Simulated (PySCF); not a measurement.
# C4H6O (vinyl ether) at 4 levels

Wanted: a comparison of 4 runs (HF/def2-SVP, B3LYP/6-31G*, BLYP/6-31G**, PBE0/def2-SVP) of C4H6O (vinyl ether). The job is set up through a Python script.

Program for the calculation: PySCF 2.14.0.

## Step 1: The system as given

C4H6O: 11 atoms, total charge 0, spin state singlet. SMILES: `C=COC=C`. The shape is that of a PBE0-D4/def2-TZVP optimisation. This is one conformer, not always the lowest.

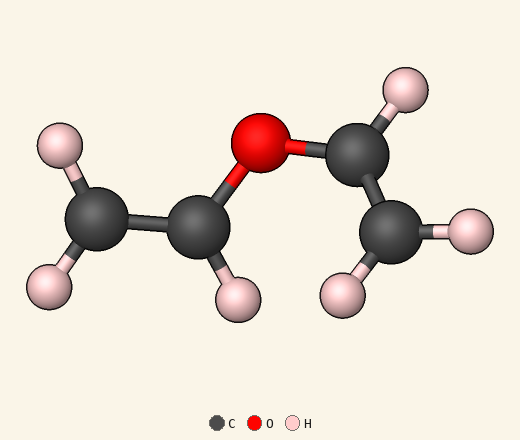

Viewed from a chosen angle; carbon dark grey, oxygen red, hydrogen pink.

## Step 2: Energy and forces at HF/def2-SVP (run 1)

File run.py:

```python
from pyscf import gto

system = gto.M(
    atom=[
    ('C', (-0.560150, 1.374220, 1.162160)),
    ('C', (-0.985810, 0.122900, 1.051000)),
    ('O', (-0.508650, -0.834390, 0.217800)),
    ('C', (0.249700, -0.441100, -0.841770)),
    ('C', (1.205150, -1.208700, -1.336880)),
    ('H', (0.269950, 1.769030, 0.591660)),
    ('H', (-1.047570, 2.029340, 1.870310)),
    ('H', (-1.788200, -0.277460, 1.659390)),
    ('H', (-0.031470, 0.518490, -1.267840)),
    ('H', (1.463400, -2.155000, -0.878990)),
    ('H', (1.733670, -0.897320, -2.226850)),
],
    verbose=4,
    basis='def2-svp',
    max_memory=1860,
)

myscf = system.RHF()
myscf.conv_tol = 1e-10
myscf.kernel()
if not myscf.converged:
    myscf = myscf.newton().run(myscf.mo_coeff, myscf.mo_occ)

e_tot = myscf.e_tot
print('E(%s) = %.9f' % ('HF', e_tot))
grad = myscf.nuc_grad_method().kernel()
myscf.analyze()
```

The run is started by

```sh
$ OMP_NUM_THREADS=1 python run.py
```

Output:

```text
PySCF version 2.14.0

[... 95 lines left out ...]
MO #5   energy= -11.2269293224646  occ= 2
[... 18 lines left out ...]
MO #24  energy= 0.231402576818435  occ= 0
[... 18 lines left out ...]
MO #43  energy= 0.871558331945274  occ= 0
[... 18 lines left out ...]
MO #62  energy= 1.80282517598633   occ= 0
[... 18 lines left out ...]
MO #81  energy= 2.5788415290649    occ= 0
[... 18 lines left out ...]
MO #100 energy= 4.06952922733174   occ= 0
[... 114 lines left out ...]
Dipole moment(X, Y, Z, Debye): -0.05109,  0.98467, -0.15285
```

Run time: 17 s. Hardware: 1 thread of Intel Xeon at 2.50GHz (Skylake/Cascade Lake), shared host; peak memory 0.22 GiB.

## Step 3: Energy and forces at B3LYP/6-31G(d) (Cartesian functions) (run 2)

File job.py:

```python
# C=COC=C
import pyscf.grad
from pyscf import gto, dft

system = gto.M(
    atom='''
C   -0.560150   1.374220   1.162160
C   -0.985810   0.122900   1.051000
O   -0.508650  -0.834390   0.217800
C    0.249700  -0.441100  -0.841770
C    1.205150  -1.208700  -1.336880
H    0.269950   1.769030   0.591660
H   -1.047570   2.029340   1.870310
H   -1.788200  -0.277460   1.659390
H   -0.031470   0.518490  -1.267840
H    1.463400  -2.155000  -0.878990
H    1.733670  -0.897320  -2.226850
''',
    basis='6-31g*',
    max_memory=1860,
    verbose=4,
    spin=0,
    cart=True,
)

mf = dft.RKS(system)
mf.xc = 'b3lyp'
mf.conv_tol = 1e-10
mf.grids.level = 5
mf.kernel()
if not mf.converged:
    mf = mf.newton().run(mf.mo_coeff, mf.mo_occ)

etot = mf.e_tot
print(f'total energy: {etot:.8f} hartree')
grad = mf.Gradients().kernel()
mf.analyze()
```

The run is started by

```sh
$ OMP_NUM_THREADS=1 python job.py
```

Output:

```text
PySCF version 2.14.0

[... 106 lines left out ...]
MO #2   energy= -10.245382136794   occ= 2
[... 16 lines left out ...]
MO #19  energy= -0.224839590145613 occ= 2
[... 16 lines left out ...]
MO #36  energy= 0.585779594235824  occ= 0
[... 16 lines left out ...]
MO #53  energy= 1.11869522530197   occ= 0
[... 16 lines left out ...]
MO #70  energy= 2.16874559306953   occ= 0
[... 16 lines left out ...]
MO #87  energy= 4.3717398719144    occ= 0
[... 101 lines left out ...]
Dipole moment(X, Y, Z, Debye): -0.05178,  0.75317, -0.13753
```

Wall time 64 s (1 thread of Intel Xeon at 2.50GHz (Skylake/Cascade Lake), shared host); peak memory 0.89 GiB.

## Step 4: Energy and forces at BLYP/6-31G(d,p) (spherical functions) (run 3)

File run.py:

```python
from pyscf import gto, dft

molecule = gto.Mole()
molecule.atom = [
    ('C', (-0.560150, 1.374220, 1.162160)),
    ('C', (-0.985810, 0.122900, 1.051000)),
    ('O', (-0.508650, -0.834390, 0.217800)),
    ('C', (0.249700, -0.441100, -0.841770)),
    ('C', (1.205150, -1.208700, -1.336880)),
    ('H', (0.269950, 1.769030, 0.591660)),
    ('H', (-1.047570, 2.029340, 1.870310)),
    ('H', (-1.788200, -0.277460, 1.659390)),
    ('H', (-0.031470, 0.518490, -1.267840)),
    ('H', (1.463400, -2.155000, -0.878990)),
    ('H', (1.733670, -0.897320, -2.226850)),
]
molecule.max_memory = 1860
molecule.verbose = 3
molecule.basis = '6-31g**'
molecule.build()

ks = dft.RKS(molecule)
ks.xc = 'blyp'
ks.conv_tol = 1e-10
ks.grids.level = 5
ks.kernel()
if not ks.converged:
    ks = ks.newton().run(ks.mo_coeff, ks.mo_occ)

e_final = ks.e_tot
print('E(%s) = %.9f' % ('BLYP', e_final))
grad = ks.nuc_grad_method().kernel()
dip = ks.dip_moment()
pop, q = ks.mulliken_pop()
```

The run is started by

```sh
$ OMP_NUM_THREADS=1 python run.py
```

Output:

```text
converged SCF energy = -231.104235165579
[... 9 lines left out ...]
Dipole moment(X, Y, Z, Debye): -0.06719,  0.64614, -0.12994
[... 112 lines left out ...]
charge of   10H =      0.08521
```

Wall time 78 s (1 thread of Intel Xeon at 2.50GHz (Skylake/Cascade Lake), shared host); peak memory 1 GiB.

## Step 5: Energy and forces at PBE0/def2-SVP (run 4)

File run.py:

```python
import pyscf.grad
from pyscf import gto, dft

system = gto.M(
    atom=[
    ('C', (-0.560150, 1.374220, 1.162160)),
    ('C', (-0.985810, 0.122900, 1.051000)),
    ('O', (-0.508650, -0.834390, 0.217800)),
    ('C', (0.249700, -0.441100, -0.841770)),
    ('C', (1.205150, -1.208700, -1.336880)),
    ('H', (0.269950, 1.769030, 0.591660)),
    ('H', (-1.047570, 2.029340, 1.870310)),
    ('H', (-1.788200, -0.277460, 1.659390)),
    ('H', (-0.031470, 0.518490, -1.267840)),
    ('H', (1.463400, -2.155000, -0.878990)),
    ('H', (1.733670, -0.897320, -2.226850)),
],
    verbose=4,
    charge=0,
    basis='def2-svp',
    max_memory=1860,
)

mf = dft.RKS(system, xc='pbe0')
mf.grids.level = 5
mf.conv_tol = 1e-10
mf.kernel()
if not mf.converged:
    mf = mf.newton().run(mf.mo_coeff, mf.mo_occ)

e_tot = mf.e_tot
print(f'total energy: {e_tot:.8f} hartree')
grad = mf.Gradients().kernel()
dip = mf.dip_moment()
pop, q = mf.mulliken_pop()
```

The run is started by

```sh
$ OMP_NUM_THREADS=1 python run.py
```

Output:

```text
PySCF version 2.14.0

[... 80 lines left out ...]
converged SCF energy = -230.753819763619
total energy: -230.75381976 hartree
[... 12 lines left out ...]
Dipole moment(X, Y, Z, Debye): -0.03853,  0.77153, -0.14380
[... 112 lines left out ...]
charge of   10H =      0.05451
```

Wall time 73 s (1 thread of Intel Xeon at 2.50GHz (Skylake/Cascade Lake), shared host); peak memory 1 GiB.

## Step 6: The series

```csv
run,level,Cartesian functions,integration grid,energy (Eh),dipole moment (D),HOMO energy (eV),LUMO energy (eV),wall time
1,HF/def2-SVP,no,–,-229.592617,1.00,-9.25,4.32,17 s
2,B3LYP/6-31G* (Cartesian functions),yes,5,-231.195751,0.77,-6.12,0.36,64 s
3,BLYP/6-31G** (spherical functions),no,5,-231.104235,0.66,-4.99,-0.32,78 s
4,PBE0/def2-SVP,no,5,-230.753820,0.79,-6.63,0.23,73 s
```

## Step 7: Results

| quantity | value |
| --- | --- |
| run 4: total energy | -230.75382 Eh |
| run 4: dipole moment | 0.79 D |
| run 4: HOMO energy | -6.63 eV |
| run 4: LUMO energy | 0.23 eV |
| run 4: HOMO–LUMO gap | 6.86 eV |
| run 4: largest force on an atom | 0.528 eV/Å |

The dipole moment (its size) runs from 0.66 D (BLYP/6-31G**) to 1.00 D (HF/def2-SVP). The two ends differ in method and basis. The HOMO–LUMO gap runs from 4.67 eV (BLYP/6-31G**) to 13.56 eV (HF/def2-SVP). Totals of different functionals can't be ranked against each other. All runs together took 3.9 min, the longest 78 s.
